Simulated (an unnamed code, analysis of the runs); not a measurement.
# Scatterers in a linear Hf chain, part 7 of 7

Aim: how strongly do single defects scatter electrons in this chain?

unnamed code; DFT PBE, plane waves, PAW; relaxation of a chain's period (the session's first sound run).

So far, conductance of the junction (G₀): step 5 (transmission between the leads, 12 atoms, defect one Hf replaced by Sn) 2.69; step 8 (the open system, 16 atoms, defect CCCC set into the chain) 0.0839; step 11 (transmission, 12 atoms, defect two Hf replaced by S, 3 periods apart) 0.217.

### Step 12. Landauer integrals, 12 atoms (run 2)

This step: Landauer integrals over the computed T(E), interpolated linearly between its energies (analysis of the runs above).

This step gave:

```
conductance at 300 K, interpolated from T(E) : 0.2173 G₀
thermopower at 300 K                         : -13.46 μV/K
Lorenz number over L0                        : 1.085
spin polarisation of the transmission        : -2.894 %
```

T(E) held rigid; rough near sharp steps of T(E). The conductance at 300 K by shift of the leads' level:

| shift of the leads' level (eV) | conductance at 300 K (G₀) |
| --- | --- |
| -1.50 | 0.228 |
| -1.25 | 0.425 |
| -1.00 | 1.66 |
| -0.75 | 1.66 |
| -0.50 | 0.848 |
| -0.25 | 0.333 |
| 0.00 | 0.217 |
| 0.25 | 0.416 |
| 0.50 | 0.300 |
| 0.75 | 0.349 |
| 1.00 | 0.608 |
| 1.25 | 0.294 |
| 1.50 | 0.333 |

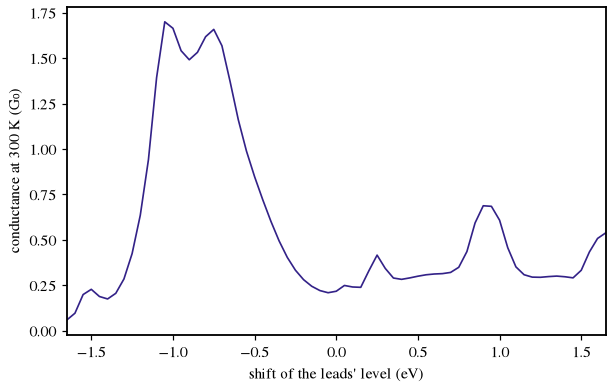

Conductance at 300 K against shift of the leads' level.

T(E) held rigid; rough near sharp steps of T(E). Table of thermopower at 300 K by shift of the leads' level:

| shift of the leads' level (eV) | thermopower at 300 K (μV/K) |
| --- | --- |
| -1.50 | 7.64 |
| -1.25 | -60.8 |
| -1.00 | 7.63 |
| -0.75 | 2.09 |
| -0.50 | 23.2 |
| -0.25 | 27.0 |
| 0.00 | -13.5 |
| 0.25 | 0.707 |
| 0.50 | -4.17 |
| 0.75 | -23.1 |
| 1.00 | 28.5 |
| 1.25 | -0.631 |
| 1.50 | -32.7 |

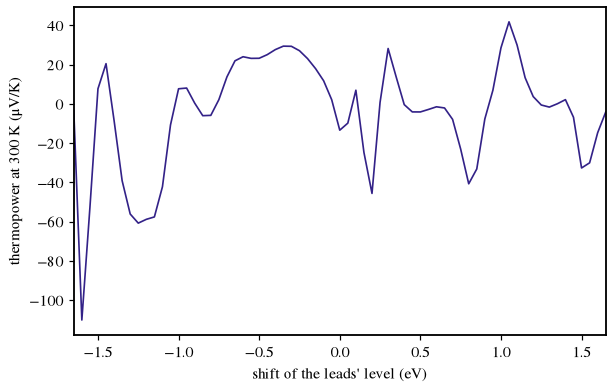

Thermopower at 300 K, plotted against shift of the leads' level.

The two levels move by half the bias each and T(E) is held rigid. Current from the zero-bias T(E) against bias:

| bias (V) | current from the zero-bias T(E) (μA) |
| --- | --- |
| 0.000 | 0 |
| 0.100 | 1.72 |
| 0.200 | 3.51 |
| 0.300 | 5.32 |
| 0.400 | 7.40 |
| 0.500 | 10.1 |
| 0.600 | 13.0 |
| 0.700 | 15.9 |
| 0.800 | 19.2 |
| 0.900 | 22.8 |
| 1.000 | 27.0 |
| 1.100 | 31.7 |
| 1.200 | 37.1 |
| 1.300 | 43.2 |
| 1.400 | 50.1 |
| 1.500 | 57.7 |
| 1.600 | 65.6 |
| 1.700 | 73.7 |
| 1.800 | 82.0 |
| 1.900 | 90.6 |
| 2.000 | 99.3 |

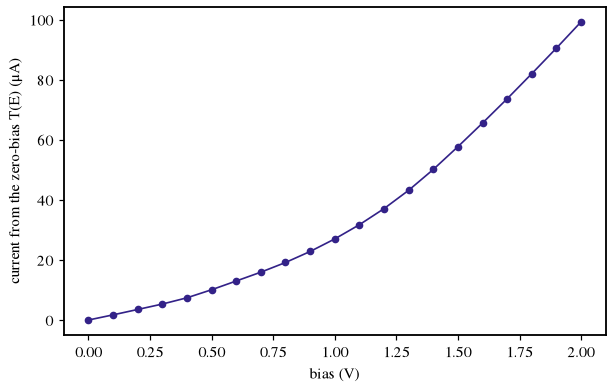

Current from the zero-bias T(E), plotted against bias.

The thermopower is -13.5 μV/K. The Lorenz ratio is 1.08, where the Wiedemann-Franz law gives 1. Moving the level by up to 0.1 eV either way gives -13 to 12 μV/K.

### Step 13. A repeat with changed settings: basis.ecutrho_ratio = 12

This step: DFT PBE, plane waves, PAW; transmission of a junction in a chain; changed: basis.ecutrho_ratio = 12 (unnamed code).

System of this step: linear Hf chain, one Hf replaced by Sn. The cell holds 12 atoms: 11 Hf and 1 Sn. Its edges and angles: a = 7.500 Å, b = 7.500 Å, c = 30.555 Å, α = 90.0°, β = 90.0°, γ = 90.0°. Regions: held atoms, 7 atoms (7 Hf); free atoms, 5 atoms (4 Hf and 1 Sn). Vacuum lies along a and b. The structure's axis is c.

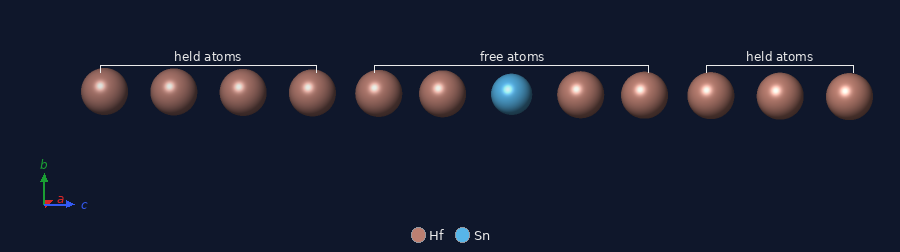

The cell of this step (hafnium pink, tin blue).

The atoms of the transmission run (one Hf replaced by Sn) are kept and the input is varied, to see whether the result depends on it. The ELF is not written this time.

input.yaml reads:

```yaml
crystal:
  lattice:
    - [7.5, 0.0, 0.0]
    - [0.0, 7.5, 0.0]
    - [0.0, 0.0, 30.5549102285]
  atoms:
    - { symbol: Hf, position: [0.5, 0.5, 0.0], spin: 0.06 }
    - { symbol: Hf, position: [0.5, 0.5, 0.085100643], spin: 0.06 }
    - { symbol: Hf, position: [0.5, 0.5, 0.170201287], spin: 0.06 }
    - { symbol: Hf, position: [0.5, 0.5, 0.25530193], spin: 0.06 }
    - { symbol: Hf, position: [0.5, 0.5, 0.3368024325], spin: 0.07 }
    - { symbol: Hf, position: [0.5, 0.5, 0.4151513394], spin: 0.07 }
    - { symbol: Sn, position: [0.5, 0.5, 0.5] }
    - { symbol: Hf, position: [0.5, 0.5, 0.5848486606], spin: 0.07 }
    - { symbol: Hf, position: [0.5, 0.5, 0.6631975675], spin: 0.07 }
    - { symbol: Hf, position: [0.5, 0.5, 0.74469807], spin: 0.06 }
    - { symbol: Hf, position: [0.5, 0.5, 0.829798713], spin: 0.06 }
    - { symbol: Hf, position: [0.5, 0.5, 0.914899357], spin: 0.06 }
magnetization:
  spin_polarized: true
kpoints:
  mp_grid: { grid: [1, 1, 4] }
scf:
  occupations: { method: fermi_dirac, width: 0.05 }
hamiltonian:
  xc: pbe
output:
  transmission:
    e_range: [-2, 2]
    de: 0.035
    kmesh: [1, 1]
    reduced_basis: true
    leads: [[11, 0]]
  dos: { projected: true, e_range: [-4, 3] }
  write_potential: true
  write_density: true
  volumetric_format: npy
basis:
  ecutrho_ratio: 12
```

On the command line:

```sh
dft run input.yaml --threads 4 --pin off --max-ram 8192MiB --backend cpu --events-out ev --progress --plain --runs-dir out
```

Numbers of over 12 decimals in the logs are rounded to 6 here.

The program printed:

```text
[...]
Crystal: 12 atoms, lattice volume = 1718.714 Å³
Basis set: ecut = 420 eV, 33703 PW (Γ)
Bands: 181, of which v1, the nominal top of the filled ones, is band 150 counted from 1 (149 counted from 0)
Symmetry: 16 space group operations
[...]
k-points: 3 of 4
[...]
Starting moments: Σ|m| = 0.7 μB on 11 of 12 sites
[...]
SCF iter   1: F=—  HF=-178909.729023 eV  |F-HF|=—  |Δ(HF+E_count)|=         —  Δρ=1.51e-2 (↑1.50e-2 ↓1.51e-2)  dr2=3.22e1  dr2_m=3.00e-3  M=0.239 μB ∫|m|=0.241 μB  β_m=0.30  ethr=3.10e-3  ⟨swp⟩=7.0  Hψ=3914  notcnv=0
[...]
SCF iter  22: F=-178911.391252 eV  HF=-178911.391252 eV  |F-HF|=3.78e-10  |Δ(HF+E_count)|=   3.14e-9  Δρ=1.53e-7 (↑1.25e-7 ↓1.53e-7)  dr2=4.54e-10  dr2_m=2.77e-10  M=3.520 μB ∫|m|=3.537 μB  ethr=1.00e-12  ⟨swp⟩=3.7  Hψ=2717  notcnv=0
SCF 1 converged in 22 iterations: F = -178911.391252 eV  dr2 = 4.54e-10
[...]
transmission: 78 of 468 steps passed
transmission: 117 of 468 steps passed
[...]
transmission: 468 of 468 steps passed
[...]
SCF converged after 22 iterations
Magnetization: 3.5196 μB (151.7598 up, 148.2402 down)
Absolute magnetization: 3.5520 μB (∫|ρ↑−ρ↓|, with the PAW one-centre terms)
[...]
Per-site moments (μB) at R_I (Å): [(0.070607, 1.072600), (0.135249, 1.072600), (0.123690, 1.072600), (0.125489, 1.027224), (0.083310, 0.987502), (0.087020, 0.987502), (0.022990, 1.069424), (0.087020, 0.987502), (0.083310, 0.987502), (0.125489, 1.027224), (0.123690, 1.072600), (0.135249, 1.072600)]
Free energy (F): -178911.391252 eV
[...]
Internal energy: -178911.162768 eV  (E = F + TS)
E sigma→0 (E₀):  -178911.277010 eV
Entropy (-TS):   -0.228485 eV (-19.040 meV/atom)
Fermi energy:    0.213834 eV
[...]
--- Band table (eV; the first three rows and the last of 6) ---
  k-point 0 ↑: bands = [... 146 lower, -0.0707, -0.0707, -0.0538, -0.0538, 0.1063, 0.1305, 0.1881, 0.3174, ... 27 higher]
  k-point 1 ↑: bands = [... 146 lower, -0.2538, 0.0374, 0.1084, 0.1313, 0.1366, 0.1366, 0.1861, 0.3202, ... 27 higher]
  k-point 2 ↑: bands = [... 146 lower, -0.3811, 0.0818, 0.1321, 0.1841, 0.2751, 0.2887, 0.2887, 0.3231, ... 27 higher]
  k-point 2 ↓: bands = [... 146 lower, -0.2532, 0.3480, 0.4232, 0.4271, 0.4271, 0.4637, 0.4775, 0.4818, ... 27 higher]
--- Transmission ---
  basis      : 497 plane waves across, 39 finite elements along
  points     : 1, standing for a mesh of 1 x 1
[...]
filled         : 24.5 meV under the level at which it is neutral
    channels       : 5.000000e0 up, 4.000000e0 down
[...]
junction   : crystal 0 to crystal 0, 0.60 to 28.56 Å
    transmission   : 2.654088e0 up, 2.744666e0 down
[...]
conductance    : 3.7057e14 S/m² at 300 K (3.6990e14 on every other energy)
[...]
resistance     : 9.9914e-4 Ω µm² beyond half of each lead's own
```

The job ended after 3.6 min (4 threads of Arm Neoverse V2, shared host; peak memory 7.1 GiB; 13 min of CPU time).

This step gave:

```
energy at zero smearing                                       : -178911.2770 eV
total moment                                                  : 3.520 μB
absolute moment                                               : 3.552 μB
transmission at the energy nearest the Fermi level, spin up   : 2.654
transmission at the energy nearest the Fermi level, spin down : 2.745
step of the lead's Hamiltonian                                : 78 meV
conductance of the junction                                   : 2.690 G₀
```

Transmission against energy, zero at the Fermi level:

| energy (eV) | spin up | spin down |
| --- | --- | --- |
| -2.000 | 0.999 | 0.996 |
| -1.790 | 0.997 | 0.993 |
| -1.615 | 0.999 | 0.996 |
| -1.405 | 1.21 | 0.996 |
| -1.335 | 1.31 | 0.982 |
| -1.265 | 1.24 | 1.38 |
| -1.195 | 0.951 | 1.33 |
| -0.985 | 1.48 | 0.770 |
| -0.810 | 1.82 | 1.20 |
| -0.600 | 2.40 | 1.92 |
| -0.390 | 2.79 | 2.57 |
| -0.250 | 2.85 | 2.81 |
| -0.215 | 2.85 | 2.83 |
| -0.005 | 2.65 | 2.74 |
| 0.205 | 2.25 | 2.57 |
| 0.415 | 1.87 | 2.28 |
| 0.590 | 1.63 | 1.85 |
| 0.800 | 1.16 | 1.28 |
| 1.010 | 0.669 | 0.949 |
| 1.185 | 0.506 | 0.689 |
| 1.395 | 0.492 | 0.544 |
| 1.605 | 0.909 | 0.361 |
| 1.815 | 0.926 | 0.987 |

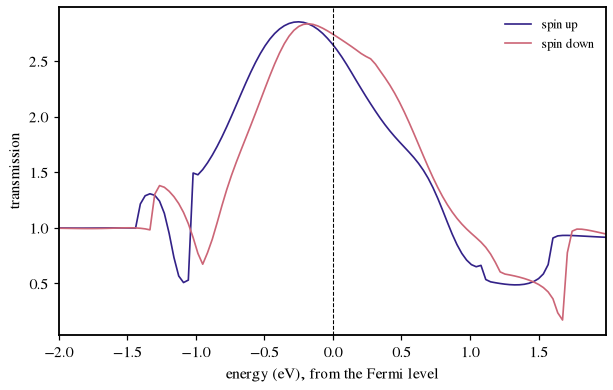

Transmission, plotted against energy.

Open channels of the lead against energy, zero at the Fermi level:

| energy (eV) | spin up | spin down |
| --- | --- | --- |
| -2.0000 | 1 | 1 |
| -1.7550 | 1 | 1 |
| -1.5100 | 1 | 1 |
| -1.2650 | 3 | 3 |
| -0.9850 | 4 | 3 |
| -0.7400 | 4 | 4 |
| -0.4950 | 4 | 4 |
| -0.2500 | 4 | 4 |
| -0.0050 | 5 | 4 |
| 0.2400 | 6 | 6 |
| 0.4850 | 6 | 6 |
| 0.7650 | 6 | 6 |
| 1.0100 | 6 | 6 |
| 1.2550 | 4 | 4 |
| 1.5000 | 4 | 4 |
| 1.7450 | 3 | 3 |

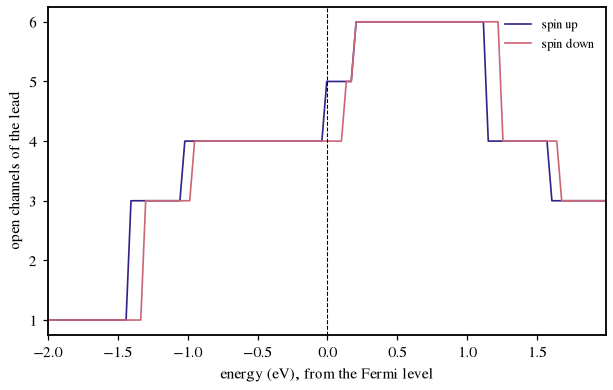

Open channels of the lead, plotted against energy.

It took 3.6 min against 3.3 min for the run it varies, and the conductance is 2.69 G₀ against 2.69 G₀.

The total moment, absolute moment, transmission at the energy nearest the Fermi level, spin up and transmission at the energy nearest the Fermi level, spin down stay within 0.2 % plus 0.001 of the run it varies.

### Step 14. Outcome

* conductance of the perfect wire: 4.49 G₀
* conductance, one Hf replaced by Sn: 2.69 G₀
* thermopower, one Hf replaced by Sn: 3.10 μV/K
* conductance, CCCC set into the chain: 0.0839 G₀ (one error term of 88 %, so a rough value at best)
* thermopower, CCCC set into the chain: -12.7 μV/K (rough, as the conductance is)
* spin polarisation of T at the Fermi level, CCCC set into the chain: -44.2 %
* conductance, two Hf replaced by S, 3 periods apart: 0.217 G₀ (one error term of 210 %, so a rough value at best)
* thermopower, two Hf replaced by S, 3 periods apart: -13.5 μV/K (rough, as the conductance is)

**Reading.** The lowest conductance comes with CCCC set into the chain (0.0839 G₀) and the highest with one Hf replaced by Sn (2.69 G₀). With one Hf replaced by Sn, 61 % of the conductance of that run's own lead (4.40 G₀) is left. With CCCC set into the chain, 2 % of the conductance of that run's own lead (4.55 G₀) is left, so it blocks most of the current. With two Hf replaced by S, 3 periods apart, 5 % of the conductance of that run's own lead (4.62 G₀) is left, so it blocks most of the current. Transport is coherent and elastic here: the atoms are frozen, so scattering by vibrations plays no part. The free region is short: held atoms still bear up to 10.6 eV/Å after a relaxation, and in that cell it isn't centred on the defect. Spin-orbit coupling is left out, which matters for the bands of heavy atoms. No search over magnetic orders was made; another may lie lower. In 4 runs the program finds the step of the lead's Hamiltonian too large, so longer leads may change the transmission. One term of the program's error estimate for a conductance, of a junction or of the perfect wire, reaches 210 % in this session. For the perfect chain only parallel moments were started; its antiparallel and spiral orders were not tested. The lead's cell of one atom keeps the chain straight and evenly spaced; a zigzag or dimerised form may lie lower.

[Logs are printed without paths, hosts, clocks, repeated set-up lines and the standing remarks that a program may print on its own settings, such as how far it seeks lower states.]

[Hosts, paths, dates, database ids (printed as entryN), source tags and the programs' standing remarks are cut or masked in the printed files.]
